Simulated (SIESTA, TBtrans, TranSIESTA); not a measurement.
# Green-function transport: 9 atomic layers of Si(001), Si-terminated, between Al(100) leads (relaxed at zero bias, lead layers held), part 3 of 3

Aim: the current through 9 atomic layers of Si(001), Si-terminated, between Al(100) leads (relaxed at zero bias, lead layers held) as the bias grows, with the potential solved under bias. The current runs along the third cell vector; the first and last atoms are layers of the leads.

SIESTA 5.4.2, TranSIESTA 5.4.2 and TBtrans 5.4.2; LDA, numerical atomic orbitals (DZP), PseudoDojo norm-conserving files converted to PSML; Green functions with half-infinite leads (the session's first sound run).

So far, conductance (G₀): step 5 (transmission at zero bias) 0.150. Also open channels of the lead: step 5 3.28.

## Step 6: Self-consistent junction under bias

This step: LDA, numerical atomic orbitals (DZP), PseudoDojo norm-conserving files converted to PSML; open system by non-equilibrium Green functions (TranSIESTA 5.4.2).

The lower lead's level is set to +0.1 eV and the upper one's to -0.1 eV. The run starts from the density of the voltage before, since a large jump in bias often fails to converge.

File DEV.fdf:

```
SystemLabel DEV
NumberOfAtoms 35
NumberOfSpecies 2
%block ChemicalSpeciesLabel
  1 13 Al
  2 14 Si
%endblock ChemicalSpeciesLabel
LatticeConstant 1.0 Ang
%block LatticeVectors
  4.040000 0.000000 0.000000
  0.000000 4.040000 0.000000
  0.000000 0.000000 37.333827
%endblock LatticeVectors
AtomicCoordinatesFormat Ang
%block AtomicCoordinatesAndAtomicSpecies
  0.000000 0.000000 1.010000 1
  2.020000 2.020000 1.010000 1
  2.020000 0.000000 3.030000 1
  0.000000 2.020000 3.030000 1
  0.000000 0.000000 5.050000 1
  2.020000 2.020000 5.050000 1
  2.020000 0.000000 7.070000 1
  0.000000 2.020000 7.070000 1
  0.000000 0.000000 8.950688 1
  2.020000 2.020000 9.062992 1
  2.020000 0.000000 10.887175 1
  0.000000 2.020000 11.029634 1
  0.000000 0.000000 12.587007 2
  2.020000 -0.000000 13.886383 2
  2.020000 2.020000 15.134429 2
  -0.000000 2.020000 16.392812 2
  0.000000 0.000000 17.657100 2
  2.020000 0.000000 18.921423 2
  2.020000 2.020000 20.180318 2
  0.000000 2.020000 21.429381 2
  0.000000 0.000000 22.731397 2
  2.020000 0.000000 24.291261 1
  0.000000 2.020000 24.434438 1
  0.000000 0.000000 26.385585 1
  2.020000 2.020000 26.267788 1
  2.020000 -0.000000 28.303128 1
  0.000000 2.020000 28.281997 1
  0.000000 0.000000 30.263827 1
  2.020000 2.020000 30.263827 1
  2.020000 0.000000 32.283827 1
  0.000000 2.020000 32.283827 1
  0.000000 0.000000 34.303827 1
  2.020000 2.020000 34.303827 1
  2.020000 0.000000 36.323827 1
  0.000000 2.020000 36.323827 1
%endblock AtomicCoordinatesAndAtomicSpecies
XC.Functional LDA
XC.Authors PW92
PAO.BasisSize DZP
PAO.EnergyShift 0.01 Ry
PAO.SplitNorm 0.15
Mesh.Cutoff 250 Ry
ElectronicTemperature 300 K
Spin non-polarized
MaxSCFIterations 120
SCF.MustConverge true
SCF.DM.Tolerance 0.002
SCF.H.Tolerance 0.03 eV
TS.SCF.DM.Tolerance 0.0001
TS.SCF.H.Tolerance 3.675e-04 Ry
SCF.Mixer.Method Pulay
SCF.Mixer.Weight 0.05
SCF.Mixer.History 4
WriteMullikenPop 1
%block kgrid.MonkhorstPack
  6 0 0 0.0
  0 6 0 0.0
  0 0 2 0.0
%endblock kgrid.MonkhorstPack
%block TS.Elecs
  Left
  Right
%endblock TS.Elecs
%block TS.Elec.Left
  HS ELEC.TSHS
  DM-init bulk
  chemical-potential Left
  semi-inf-direction -A3
  electrode-position 1
  bulk true
  Eta 0.0001 eV
  Out-of-core true
  tbt.Out-of-core false
%endblock TS.Elec.Left
%block TS.Elec.Right
  HS ELEC.TSHS
  DM-init bulk
  chemical-potential Right
  semi-inf-direction +A3
  electrode-position end -1
  bulk true
  Eta 0.0001 eV
  Out-of-core true
  tbt.Out-of-core false
%endblock TS.Elec.Right
%block TS.ChemPots
  Left
  Right
%endblock TS.ChemPots
%block TS.ChemPot.Left
  mu V/2
  contour.eq
    begin
      C-Left
      T-Left
    end
%endblock TS.ChemPot.Left
%block TS.Contour.C-Left
  part circle
  from -30.0 eV + V/2 to -10 kT + V/2
  points 25
  method g-legendre
%endblock TS.Contour.C-Left
%block TS.Contour.T-Left
  part tail
  from prev to inf
  points 10
  method g-fermi
%endblock TS.Contour.T-Left
%block TS.ChemPot.Right
  mu -V/2
  contour.eq
    begin
      C-Right
      T-Right
    end
%endblock TS.ChemPot.Right
%block TS.Contour.C-Right
  part circle
  from -30.0 eV - V/2 to -10 kT - V/2
  points 25
  method g-legendre
%endblock TS.Contour.C-Right
%block TS.Contour.T-Right
  part tail
  from prev to inf
  points 10
  method g-fermi
%endblock TS.Contour.T-Right
TS.Elecs.Neglect.Principal true
TS.Contours.Eq.Pole 2.5 eV
%block TS.Contours.nEq
  neq
%endblock TS.Contours.nEq
%block TS.Contour.nEq.neq
  part line
  from -|V|/2 - 5 kT to |V|/2 + 5 kT
  delta 0.02 eV
  method mid-rule
%endblock TS.Contour.nEq.neq
Diag.ParallelOverK true
SaveElectrostaticPotential true
DM.UseSaveDM true
SolutionMethod transiesta
TS.Voltage 0.2 eV
TS.SCF.dQ.Converge false
TS.Contours.nEq.Eta 0.005 eV
```

Command:

```
$ OMP_NUM_THREADS=1 mpirun -n 4 siesta DEV.fdf > main.scf0.2.out
```

The program printed:

```text
[set-up: chosen lines alone; mixer, timer, moment and ruler lines and repeats of a warning are left out throughout]
                           *  WELCOME TO SIESTA  *
reinit: Reading from file DEV.fdf
reinit: System Label: DEV
# WARNING: This information might be incomplete!
siesta: System type = bulk
initatomlists: Number of atoms, orbitals, and projectors:     35   455   630
redata: Spin configuration                          = none
redata: Mesh Cutoff                                 =   250.0000 Ry
redata: Max. number of SCF Iter                     =      120
Total number of electrons:   114.000000
siesta: k-grid: Number of k-points = 46
Electrode: Left has very few k-points in the semi-infinite direction, at least 20 is recommended.
ts: Voltage                                         =    0.2000 Volts
ts: Electronic temperature                          =  300.000000 K
ts: Solution method                                 =    BTD
ts:           >> Electrodes <<
ts: >> Left
ts:   Semi-infinite direction for electrode         = negative wrt. E3
ts:   Chemical shift                                =    0.100000 eV
ts:   Electronic temperature                        =  300.000000 K
ts:   Bulk H, S in electrode region                 =    T
ts: >> Right
ts:   Semi-infinite direction for electrode         = positive wrt. E3
ts:   Chemical shift                                =   -0.100000 eV
ts:   Electronic temperature                        =  300.000000 K
ts:   Bulk H, S in electrode region                 =    T
ts:            >> Residual contour <<
ts:    Number of poles                              =   16
ts:    Number of poles                              =   16
ts:          >> Equilibrium contour <<
ts:         >> non-Equilibrium contour <<
 Left principal cell is perfect!
 Right principal cell is perfect!
Attempting to read DM, EDM from TSDE file... Succeeded...
                     *  WELCOME TO TRANSIESTA  *
InitMesh: MESH = 40 x 40 x 360 = 576000
InitMesh: Mesh cutoff (required, used) =   250.000   256.982 Ry
[...]
transiesta: Charge distribution, target =    114.00000
Total charge                  [Q]  :    113.98773
Device                        [D]  :     63.91837
Left                          [E1] :    21.61401
Left                 / device [C1] :     2.14993
Right                         [E2] :    21.61401
Right                / device [C2] :     2.30542
Other                         [O]  :      2.38599
Excess charge                [dQ]  : -1.22713E-02
ts-q:         D        E1        C1        E2        C2         dQ
ts-q:    63.995    21.614     2.538    21.614     1.032 -0.821E+00
[...]
iscf     Eharris(eV)        E_KS(eV)     FreeEng(eV)     dDmax    Ef(eV) dHmax(eV)
ts-scf:    1    -3062.651972    -3183.736749    -3183.736749  0.267010 -5.080562 53.609576
ts-q:   118.820    21.614   -93.012    21.614     2.809 -0.398E+02
ts-scf:    2   127456.274212    39137.694536    39137.694536175.767181 -5.080562**********
[... further lines left out ...]
ts-scf:  118    -1277.067666    -3154.738804    -3154.738804135.582177 -5.080562 68.605899
ts-q:   163.082    21.614   -26.322    21.614  -170.096 -0.102E+03
ts-scf:  119   277282.405979    91241.671948    91241.671948227.180535 -5.080562**********
ts-q:    71.065    21.614    -5.574    21.614     1.953 -0.942E+00
ts-scf:  120     2696.470975    -3063.692335    -3063.692335229.888258 -5.080562103.634384
SCF_NOT_CONV: SCF did not converge in maximum number of steps (required).
[...]
Stopping Program from Node:    0
```

The job ended after 70 min (4 MPI ranks of Intel Xeon Platinum 8259CL at 2.50GHz (Skylake/Cascade Lake), shared host; peak memory 1.4 GiB).

No converged result was reached; the numbers in the log don't describe the system.

Under bias the cycle did not settle; smaller steps in voltage or gentler mixing are the usual cure. The sweep ends here.

## Step 7: The junction at zero bias: temperature = 600 and shift = 0.03

Changed here: temperature 600 K, energy shift 0.03 Ry. The electronic temperature smooths the filling and the contour's poles. The electrode was run again at this level first.

DEV.fdf, as its differences from that of step 6:

```diff
@@ -54,8 +54,8 @@
 PAO.BasisSize DZP
-PAO.EnergyShift 0.01 Ry
+PAO.EnergyShift 0.03 Ry
 PAO.SplitNorm 0.15
 Mesh.Cutoff 250 Ry
-ElectronicTemperature 300 K
+ElectronicTemperature 600 K
 Spin non-polarized
-MaxSCFIterations 120
+MaxSCFIterations 200
 SCF.MustConverge true
@@ -64,6 +64,6 @@
 TS.SCF.DM.Tolerance 0.0001
-TS.SCF.H.Tolerance 3.675e-04 Ry
+TS.SCF.H.Tolerance 2.205e-04 Ry
 SCF.Mixer.Method Pulay
 SCF.Mixer.Weight 0.05
-SCF.Mixer.History 4
+SCF.Mixer.History 10
 WriteMullikenPop 1
@@ -159,3 +159,3 @@
 SolutionMethod transiesta
-TS.Voltage 0.2 eV
+TS.Voltage 0 eV
 TS.SCF.dQ.Converge false
```

Command:

```
$ OMP_NUM_THREADS=1 mpirun -n 4 siesta DEV.fdf > main.v0.scf0.out
```

The program printed:

```text
[...]
initatomlists: Number of atoms, orbitals, and projectors:     35   455   630
siesta: k-grid: Number of k-points = 46
ts: Voltage                                         =    0.0000 Volts
Attempting to read DM, EDM from TSDE file... Failed...
Attempting to read DM from file... Failed...
InitMesh: MESH = 40 x 40 x 360 = 576000
[...]
iscf     Eharris(eV)        E_KS(eV)     FreeEng(eV)     dDmax    Ef(eV) dHmax(eV)
[...]
ts-scf:   42    -3251.179603    -3251.178863    -3251.178863  0.000060 -3.527260  0.007596
[...]
ts-scf:   44    -3251.177343    -3251.178815    -3251.178815  0.000110 -3.527260  0.005963
ts-q:    63.748    21.613     2.304    21.613     2.346  0.991E-02
ts-scf:   45    -3251.186643    -3251.182697    -3251.182697  0.000058 -3.527260  0.002230
[...]
SCF Convergence by DM+H criterion
max |DM_out - DM_in|         :     0.0000584302
max |H_out - H_in|      (eV) :     0.0022300218
     Q(TS) - Q(dev)          :     0.0099059037
SCF cycle converged after 45 iterations
Total charge                  [Q]  :    114.00991
Excess charge                [dQ]  :  9.90590E-03
siesta:         Total =   -2711.411008
siesta:         Fermi =      -3.527260
Job completed
```

Elapsed: 10 min, on 4 MPI ranks; peak memory 1.3 GiB.

This step gave:

| Item | Value |
| --- | --- |
| excess charge of the open region | 0.00991 e |

The open region is not held to a fixed charge; it ends 0.0099 electron over neutrality, which is small.

## Step 8: T(E) at 0 V: temperature = 600 and shift = 0.03

This step: LDA, numerical atomic orbitals (DZP), PseudoDojo norm-conserving files converted to PSML; open system by non-equilibrium Green functions (TBtrans 5.4.2).

File TBT.fdf:

```
TS.Voltage 0 eV
%block TBT.k
  12 0 0 0.0
  0 12 0 0.0
  0 0 1 0.0
%endblock TBT.k
%block TBT.Contour.line
  from -1.02 eV to 1.02 eV
  delta 0.04 eV
  method mid-rule
%endblock TBT.Contour.line
TBT.T.Bulk true
TBT.DOS.Gf true
TBT.T.Eig 0
TBT.Elecs.Eta 0.0001 eV
%include DEV.fdf
```

Command:

```
$ OMP_NUM_THREADS=1 mpirun -n 4 tbtrans TBT.fdf > main.v0.tbt0.out
```

The program printed:

```text
[set-up: chosen lines alone; mixer, timer, moment and ruler lines and repeats of a warning are left out throughout]
                           *  WELCOME TO TBtrans  *
reinit: Reading from file TBT.fdf
reinit: System Label: DEV
tbt: Number of transport k-points = 74
tbt: Electronic temperature (reference)             =  600.0000 K
tbt: No applied bias
tbt:           >> Electrodes <<
tbt: >> Left
tbt:   Chemical shift                               =    0.000000 eV
tbt:   Electronic temperature                       =  600.000000 K
[...]
tbt:   Electronic temperature                       =  600.000000 K
tbt:   Electrode self-energy imaginary Eta          =  0.1000E-03 eV
ts:              >> TBtrans contour <<
 Left principal cell is perfect!
 Right principal cell is perfect!
Region (19): [A]-device
  [ 9 -- 27 ]
  [ 1 -- 8 ]
  [ 9 -- 14 ]
  [ 28 -- 35 ]
  [ 21 -- 27 ]
Region (4): [TRI] device region
tbt: [memory] sum of electrode and sparse: 12.436 MB
tbt: Estimated file size of DEV.TBT.nc: 6.602 MB
[...]
Currents (ensure entire Fermi function window):
Left -> Right, V [V] / I [A]:  0.00000     V /  0.00000     A
Left -> Right, V [V] / P [W]:  0.00000     V /  0.00000     W
```

It took 3.4 min on 4 MPI ranks; peak memory 0.26 GiB.

This step gave:

```yaml
transmission_at_the_fermi_level: 0.1426
open_channels_of_the_lead: 3.422
conductance: 0.1489 G₀
conductance_per_area: 7.07e13 S/m²
```

One spin. Table of transmission by energy, zero at the Fermi level:

| energy (eV) | transmission |
| --- | --- |
| -1.000 | 0.335 |
| -0.800 | 0.246 |
| -0.600 | 0.164 |
| -0.400 | 0.119 |
| -0.200 | 0.127 |
| 0.000 | 0.143 |
| 0.200 | 0.180 |
| 0.400 | 0.218 |
| 0.600 | 0.298 |
| 0.800 | 0.331 |
| 1.000 | 0.438 |

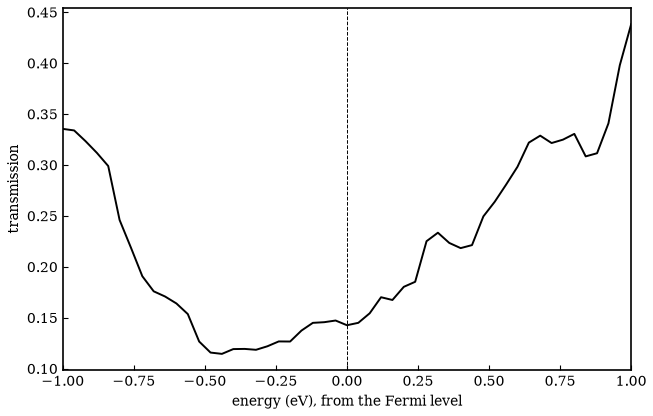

Transmission, plotted against energy.

The conductance is 0.149 G0, 1.0 % under that of the case first run. Per area that is a resistance of 0.0141 Ω µm².

## Step 9: Current against voltage

This step: LDA, numerical atomic orbitals (DZP), PseudoDojo norm-conserving files converted to PSML; open system by non-equilibrium Green functions (SIESTA post-processed).

The currents of all voltages are gathered, beside the estimate that a fixed zero-bias T(E) would give.

Current through one cell, both spins against bias:

| bias (V) | self-consistent (μA) | from the zero-bias transmission (μA) |
| --- | --- | --- |
| 0.000 | 0 | 0 |
| 0.200 | 2.25 | 2.33 |
| 0.400 | 4.32 | 4.73 |

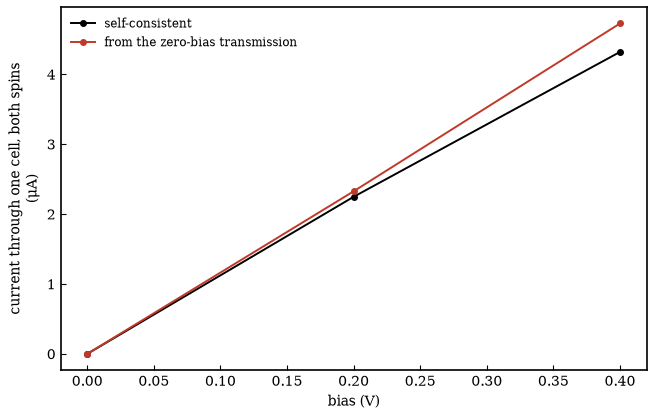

Current through one cell, both spins against bias.

## Step 10: Summary of results

```yaml
conductance_first_run: 0.150 G₀
conductance_temperature_600_k_energy_shift_0p03_ry: 0.149 G₀
largest_force_component_left_on_a_free_atom_in_the_relaxation_shown_at_its_settings: 0.0469 eV/Å
current_at_0p4_v_temperature_600_k_energy_shift_0p03_ry: 4.32 μA
```

What this shows: The zero-bias conductance is 0.150 G0; for this first case no current-voltage curve was obtained, because fewer than two biased runs ended. In the case first run the junction passes 4.6 % of what the lead's channels allow. At 0.4 V the self-consistent current is 0.91 times what the zero-bias transmission gives. The transverse mesh and the energy step were not refined, so the conductance is not shown to be converged. TranSIESTA warns that the electrodes have fewer than the 20 k-points along the current that it recommends. The barrier is strained to the lead's lattice, with one termination and registry; semilocal functionals give it too small a gap. Of the session's 13 records, 5 are not shown: repeated electrode runs and relaxations, cycles of the same form as earlier ones, some side tests of settings, or summaries that rest on unsound runs.

[Logs are printed without paths, hosts, clocks, repeated set-up lines and the standing remarks that a program may print on its own settings, such as how far it seeks lower states.]

[Hosts, paths, dates, database ids (printed as entryN), source tags and the programs' standing remarks are cut or masked in the printed files.]

[The hand estimate by Mott's formula is printed only where it lies within 25 % of the full integral.]
